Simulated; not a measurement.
# Scatterers in a linear Pt chain, part 2 of 5

Aim: how strongly do single defects scatter electrons in this chain?

DFT PBE, plane waves, PAW; relaxation of a chain's period (the session's first sound run).

So far. Step 2 (Relaxing the period): The cell's length comes to 2.352 Å with no moment.

**3. Bands of the perfect wire**

This step: DFT PBE, plane waves, PAW; channels and complex bands of a perfect chain.

At the relaxed period the Bloch states of the perfect chain are found at each energy: those that move forward count the open channels, and those that decay describe how a disturbance dies away inside the wire itself. An energy step of 0.035 eV is under the 0.039 eV that the program asks for its thermal average at 300 K.

The input, input.yaml:

```yaml
crystal:
  lattice:
    - [7.5, 0.0, 0.0]
    - [0.0, 7.5, 0.0]
    - [0.0, 0.0, 2.3515161833]
  atoms:
    - { symbol: Pt, position: [0.5, 0.5, 0.0] }
kpoints:
  mp_grid: { grid: [1, 1, 35] }
scf:
  occupations: { method: fermi_dirac, width: 0.05 }
hamiltonian:
  xc: pbe
output:
  transmission:
    e_range: [-2, 2]
    de: 0.035
    kmesh: [1, 1]
    reduced_basis: true
    leads: [[0, 0]]
```

Command:

```
dft run input.yaml --threads 4 --pin off --max-ram 8192MiB --backend cpu --events-out ev --progress --plain --runs-dir out
```

Numbers of over 12 decimals in the logs are rounded to 6 here.

The program printed:

```text
[...]
Crystal: 1 atoms, lattice volume = 132.273 Å³
Basis set: ecut = 420 eV, 2583 PW (Γ)
Bands: 13, of which v1, the nominal top of the filled ones, is band 9 counted from 1 (8 counted from 0)
Symmetry: 16 space group operations
[...]
k-points: 18 of 35
[...]
SCF iter   1: F=—  HF=-12520.418132 eV  |F-HF|=—  |Δ(HF+E_count)|=         —  Δρ=6.11e-3  dr2=2.49e-2  ethr=1.77e-3  ⟨swp⟩=5.9  Hψ=1342  notcnv=0
[...]
SCF iter   6: F=-12520.422382 eV  HF=-12520.422382 eV  |F-HF|=4.74e-9  |Δ(HF+E_count)|=   2.02e-7  Δρ=2.83e-6  dr2=1.14e-8  ethr=5.56e-10  ⟨swp⟩=3.6  Hψ=888  notcnv=0
SCF 1 converged in 6 iterations: F = -12520.422382 eV  dr2 = 1.14e-8
[...]
transmission: 3 of 18 steps passed
transmission: 6 of 18 steps passed
[...]
transmission: 18 of 18 steps passed
SCF converged after 6 iterations
Free energy (F): -12520.422382 eV
[...]
Internal energy: -12520.413463 eV  (E = F + TS)
E sigma→0 (E₀):  -12520.417922 eV
Entropy (-TS):   -0.008919 eV (-8.919 meV/atom)
Fermi energy:    -2.840839 eV
[...]
--- Band table (eV; the first three rows and the last of 18) ---
  k-point 0: bands = [... 5 lower, -4.5981, -4.4214, -4.4169, -1.9182, -1.9182, 0.7722, 0.7722, 2.7580]
  k-point 1: bands = [... 5 lower, -4.5822, -4.4132, -4.4087, -2.0100, -2.0100, 0.8471, 0.8471, 2.7793]
  k-point 2: bands = [... 5 lower, -4.5347, -4.3887, -4.3844, -2.2584, -2.2584, 1.0470, 1.0470, 2.8434]
  k-point 17: bands = [... 5 lower, -6.9698, -3.2877, -3.2868, -2.4869, 2.2821, 6.5240, 7.5659, 7.5659]
--- Transmission ---
  basis      : 497 plane waves across, 3 finite elements along
  points     : 1, standing for a mesh of 1 x 1
  filling    : by the input's occupations and mesh, since the crystals that have channels conduct as metals do. If one of these is a semiconductor, that mesh has misplaced its level
  energies   : 115 from -2.000000 to 1.990000 eV about the Fermi level, 0.035000 eV apart; the leads are filled to 0.000000 eV, and channels, transmission and decay are at -0.005000 eV
  crystal 0  : Pt1, at the sites [0, 0], period 2.3515 Å: whole cells are its period
    offset         : up to 0.0000 Å between an atom of the period and one for which it stands
    filled         : 24.9 meV under the level at which it is neutral
    channels       : 4.000000e0 a spin
    conductance    : 5.5098e14 S/m² at 300 K; may be off by some 0.0 % by where its bands' edges are placed, 0.0 % from the distance to neutral
```

Elapsed: 12 s, on 4 threads of Arm Neoverse N1, shared host; peak memory 0.41 GiB.

The column dr2 measures how far the density is from self-consistency, as an energy; F and HF (Harris–Foulkes) agree once it is small.

This step gave:

| Property | Result |
| --- | --- |
| energy at zero smearing | -12520.4179 eV |
| channels at the energy nearest the Fermi level, one spin | 4 |
| conductance of the lead as this run defines it | 4.000 G₀ |
| band gap | 0 eV |

Table of open channels of the lead, one spin by energy, zero at the Fermi level:

```tsv
energy (eV)	open channels of the lead, one spin
-2.000	3
-1.510	6
-0.985	6
-0.495	6
-0.005	4
0.485	3
1.010	1
1.500	1
```

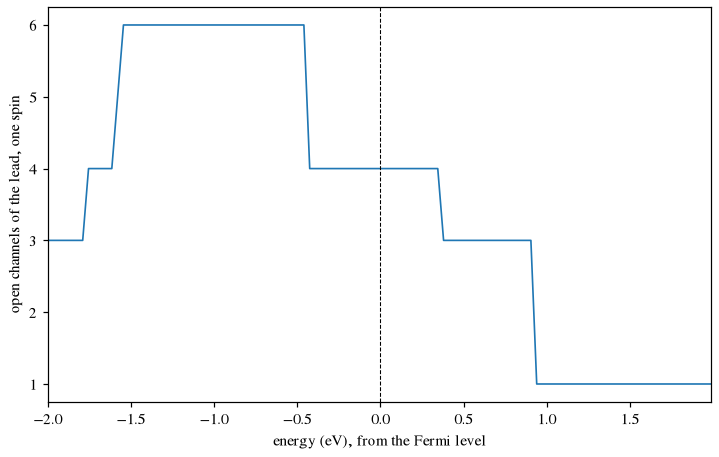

Open channels of the lead, one spin, plotted against energy.

The slowest values at each energy, most degenerate partners merged, listed up to 1.5 1/Å. Table of Im kz of the slowest decaying states by energy, zero at the Fermi level:

```tsv
energy (eV)	decay 1 (Å⁻¹)	decay 2 (Å⁻¹)	decay 3 (Å⁻¹)	decay 4 (Å⁻¹)
-2.000	0.297	0.522	0.526	1.42
-1.510	1.38	1.39	-	-
-0.985	1.33	1.33	1.48	-
-0.495	1.28	1.28	1.44	-
-0.005	0.465	0.465	1.23	1.23
0.485	0.151	0.633	0.633	1.18
1.010	0.0724	0.335	0.745	0.745
1.500	0.170	0.429	0.818	0.818
```

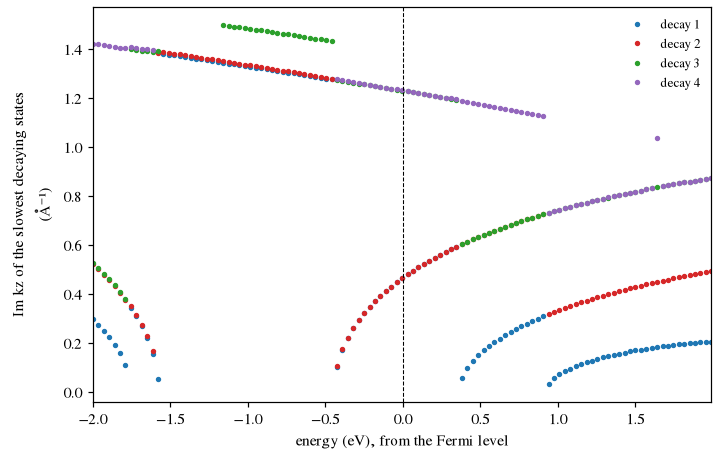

Im kz of the slowest decaying states, plotted against energy.

By hand: the program gives 5.5098 × 10^14 S/m² over the cell's cross-section of 56.25 Å² = 5.625 × 10^-19 m², so one cell conducts 3.099 × 10^-4 S. Divided by G0 = 2e²/h = 7.748 × 10^-5 S this is 4.00 G0, a resistance of 3.23 kΩ.

At the computed energy nearest the Fermi level there are 4 channels a spin, and the thermal average gives 4.00 G₀.

**4. Relaxation of the scattering region**

This step: DFT PBE, plane waves, PAW; relaxation of a junction in a chain, ends held.

System of this step: linear Pt chain, two Pt replaced by Ge, 3 periods apart. The cell holds 13 atoms: 11 Pt and 2 Ge. Cell: a = 7.500 Å, b = 7.500 Å, c = 29.994 Å, α = 90.0°, β = 90.0°, γ = 90.0°. Regions: held atoms, 8 atoms (8 Pt); free atoms, 5 atoms (3 Pt and 2 Ge). Vacuum lies along a and b. The structure's axis is c.

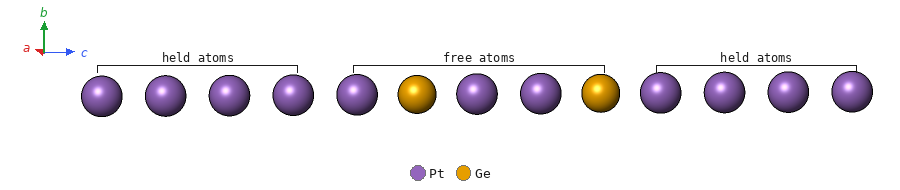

The cell of this step (platinum purple, germanium orange).

5 atoms at the defect are free to relax, while 8 stay where the perfect chain has them, so that the ends still repeat as a lead.

The input, input.yaml:

```yaml
crystal:
  lattice:
    - [7.5, 0.0, 0.0]
    - [0.0, 7.5, 0.0]
    - [0.0, 0.0, 29.9937103835]
  atoms:
    - { symbol: Pt, position: [0.5, 0.5, 0.0] }
    - { symbol: Pt, position: [0.5, 0.5, 0.07840031] }
    - { symbol: Pt, position: [0.5, 0.5, 0.156800619] }
    - { symbol: Pt, position: [0.5, 0.5, 0.235200929] }
    - { symbol: Pt, position: [0.5, 0.5, 0.313601239] }
    - { symbol: Ge, position: [0.5, 0.5, 0.387200542] }
    - { symbol: Pt, position: [0.5, 0.5, 0.460799845] }
    - { symbol: Pt, position: [0.5, 0.5, 0.539200155] }
    - { symbol: Ge, position: [0.5, 0.5, 0.612799458] }
    - { symbol: Pt, position: [0.5, 0.5, 0.686398761] }
    - { symbol: Pt, position: [0.5, 0.5, 0.764799071] }
    - { symbol: Pt, position: [0.5, 0.5, 0.843199381] }
    - { symbol: Pt, position: [0.5, 0.5, 0.92159969] }
kpoints:
  mp_grid: { grid: [1, 1, 3] }
scf:
  occupations: { method: fermi_dirac, width: 0.05 }
hamiltonian:
  xc: pbe
relax:
  constraints: [{ sites: [0, 1, 2, 3, 9, 10, 11, 12] }]
  f_tol: 0.03
  max_steps: 40
```

The program printed:

```text
Warning: crystal.symmetry: narrowed to the stabiliser of the relax constraints — unitary ops 16 → 8; lowered at sites 4, 9 (the operations that carried what is held of a site onto what its image site leaves free; the constrained walk keeps no symmetry that its constraints do not admit)
[...]
Crystal: 13 atoms, lattice volume = 1687.146 Å³
Basis set: ecut = 420 eV, 32957 PW (Γ), exchange–correlation on 108×108×432 points (8 copies of the dense FFT grid, shifted against one another)
Bands: 136, of which v1, the nominal top of the filled ones, is band 113 counted from 1 (112 counted from 0)
Symmetry: 8 space group operations
k-points: 2 of 3 (time reversal used)
[...]
SCF iter   1: F=—  HF=-146314.130629 eV  |F-HF|=—  |Δ(HF+E_count)|=         —  Δρ=8.99e-3  dr2=2.15e0  ethr=1.77e-3  ⟨swp⟩=6.5  Hψ=1029  notcnv=0  defer=5
[...]
SCF iter  11: F=-146314.019888 eV  HF=-146314.019902 eV  |F-HF|=1.37e-5  |Δ(HF+E_count)|=   1.71e-6  Δρ=1.57e-5  dr2=1.52e-5  ethr=9.96e-9  ⟨swp⟩=3.0  Hψ=630  notcnv=0
SCF 1 converged in 11 iterations: F = -146314.019888 eV  dr2 = 1.52e-5
[...]
relax step   1: F+E_penalty+E_count = -146314.01988821 eV  Δ(F+E_penalty+E_count) = +0.000e0 eV  max|allowed force component| = 1.567e0 eV/Å  Δτ_max = 0.0000 Å  (11 SCF iters, dr2 threshold 2.25e-5 eV, accepted)
[...]
SCF iter   7: F=-146314.077242 eV  HF=-146314.077303 eV  |F-HF|=6.09e-5  |Δ(HF+E_count)|=   1.58e-5  Δρ=3.14e-5  dr2=6.60e-5  ethr=4.42e-8  ⟨swp⟩=3.0  Hψ=766  notcnv=0
SCF 2 converged in 7 iterations: F = -146314.077242 eV  dr2 = 6.60e-5
relax step   2: F+E_penalty+E_count = -146314.07724200 eV  Δ(F+E_penalty+E_count) = -5.735e-2 eV  max|allowed force component| = 1.439e-1 eV/Å  Δτ_max = 0.0463 Å  (7 SCF iters, dr2 threshold 1.00e-4 eV, accepted)
SCF iter   1: F=—  HF=-146314.079922 eV  |F-HF|=—  |Δ(HF+E_count)|=         —  Δρ=3.31e-4  dr2=1.57e-3  ethr=4.54e-5  ⟨swp⟩=2.0  Hψ=471  notcnv=0  defer=23
[...]
SCF iter   8: F=-146314.078571 eV  HF=-146314.078572 eV  |F-HF|=4.60e-7  |Δ(HF+E_count)|=   3.32e-8  Δρ=3.46e-6  dr2=5.44e-7  ethr=5.73e-10  ⟨swp⟩=3.0  Hψ=630  notcnv=0
SCF 3 converged in 8 iterations: F = -146314.078571 eV  dr2 = 5.44e-7
relax step   3: F+E_penalty+E_count = -146314.07857125 eV  Δ(F+E_penalty+E_count) = -1.329e-3 eV  max|allowed force component| = 5.811e-2 eV/Å  Δτ_max = 0.0098 Å  (8 SCF iters, dr2 threshold 1.29e-6 eV, accepted)
SCF iter   1: F=—  HF=-146314.079769 eV  |F-HF|=—  |Δ(HF+E_count)|=         —  Δρ=6.20e-5  dr2=5.67e-5  ethr=2.54e-7  ⟨swp⟩=2.0  Hψ=523  notcnv=0  defer=23
[...]
SCF iter   8: F=-146314.078655 eV  HF=-146314.078655 eV  |F-HF|=1.57e-8  |Δ(HF+E_count)|=   2.56e-9  Δρ=4.92e-7  dr2=1.75e-8  ethr=4.42e-11  ⟨swp⟩=3.0  Hψ=722  notcnv=0
SCF 4 converged in 8 iterations: F = -146314.078655 eV  dr2 = 1.75e-8
relax step   4: F+E_penalty+E_count = -146314.07865499 eV  Δ(F+E_penalty+E_count) = -8.374e-5 eV  max|allowed force component| = 1.778e-3 eV/Å  Δτ_max = 0.0023 Å  (8 SCF iters, accepted)
SCF converged after 8 iterations
Free energy (F): -146314.078655 eV
[...]
Internal energy: -146313.850645 eV  (E = F + TS)
E sigma→0 (E₀):  -146313.964650 eV
Entropy (-TS):   -0.228010 eV (-17.539 meV/atom)
Fermi energy:    -2.720283 eV
[...]
--- Forces (eV/Å), atoms counted from 1 ---
  atom   1  Pt    -0.00000000     0.00000000     0.00179926
  atom   2  Pt     0.00000000     0.00000000     0.18666870
  atom   3  Pt     0.00000000     0.00000000    -0.39007789
  atom   4  Pt    -0.00000000     0.00000000    -1.16257739
  atom   5  Pt    -0.00000000     0.00000000    -0.00089920
  atom   6  Ge     0.00000000     0.00000000    -0.00075739
  atom   7  Pt    -0.00000000     0.00000000     0.00177791
  atom   8  Pt     0.00000000     0.00000000    -0.00163233
  atom   9  Ge    -0.00000000     0.00000000     0.00032565
  atom  10  Pt    -0.00000000     0.00000000    -0.11414765
  atom  11  Pt     0.00000000     0.00000000     1.27389934
  atom  12  Pt    -0.00000000     0.00000000     0.38937422
  atom  13  Pt    -0.00000000     0.00000000    -0.18376920
  max |Σ_I F_I| component: 1.60e-5 eV/Å
--- Relaxed structure (4 steps of the walk, 4 accepted, 0 SCFs on fresh bases) ---
  F+E_penalty+E_count = -146314.07865499 eV   max|allowed force component| = 1.778e-3 eV/Å
  atoms:
    - { symbol: Pt, position: [0.5, 0.5, 0.0] }
    - { symbol: Pt, position: [0.5, 0.5, 0.07840031] }
    - { symbol: Pt, position: [0.5, 0.5, 0.156800619] }
    - { symbol: Pt, position: [0.5, 0.5, 0.235200929] }
    - { symbol: Pt, position: [0.5, 0.5, 0.313844] }
    - { symbol: Ge, position: [0.5, 0.5, 0.387181] }
    - { symbol: Pt, position: [0.5, 0.5, 0.459606] }
    - { symbol: Pt, position: [0.5, 0.5, 0.540606] }
    - { symbol: Ge, position: [0.5, 0.5, 0.613028] }
    - { symbol: Pt, position: [0.5, 0.5, 0.686398761] }
    - { symbol: Pt, position: [0.5, 0.5, 0.764799071] }
    - { symbol: Pt, position: [0.5, 0.5, 0.843199] }
    - { symbol: Pt, position: [0.5, 0.5, 0.92159969] }
```

It took 70 s on 4 threads; peak memory 2.2 GiB; 4.5 min of CPU time.

The steps of the relaxation:

```tsv
step	energy less that of the first step (eV)	largest force component (eV/Å)
1	0.0000	1.5669
2	-0.0574	0.1439
3	-0.0587	0.0581
4	-0.0588	0.0018
```

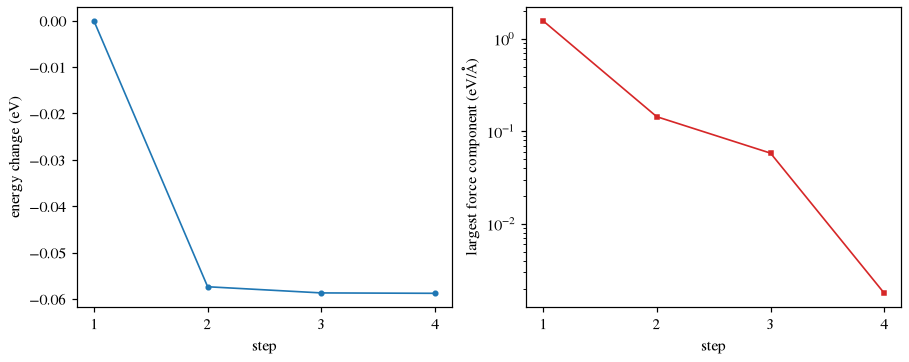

Energy and largest force along the relaxation.

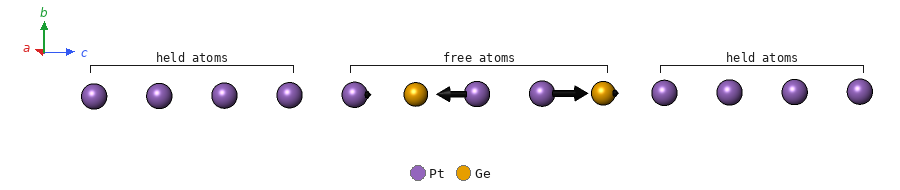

Displacements in the relaxation, exaggerated; the longest in the cell stands for 0.04 Å.

The atoms that moved most (Å):

```tsv
atom	dx	dy	dz	length
Pt8	0.000	0.000	0.042	0.042
Pt7	0.000	0.000	-0.036	0.036
Pt5	0.000	0.000	0.007	0.007
Ge9	0.000	0.000	0.007	0.007
```

This step gave:

```
energy at zero smearing : -146313.9647 eV
```

The largest force component on a free atom ends at 0.002 eV/Å, under the limit of 0.03. The first Ge ends nearest to Pt at 2.17 Å and Pt at 2.20 Å.

(Continued in part 3 of 5.)

[Logs are printed without paths, hosts, clocks, repeated set-up lines and the standing remarks that a program may print on its own settings, such as how far it seeks lower states.]

[Hosts, paths, dates, database ids (printed as entryN), source tags and the programs' standing remarks are cut or masked in the printed files.]
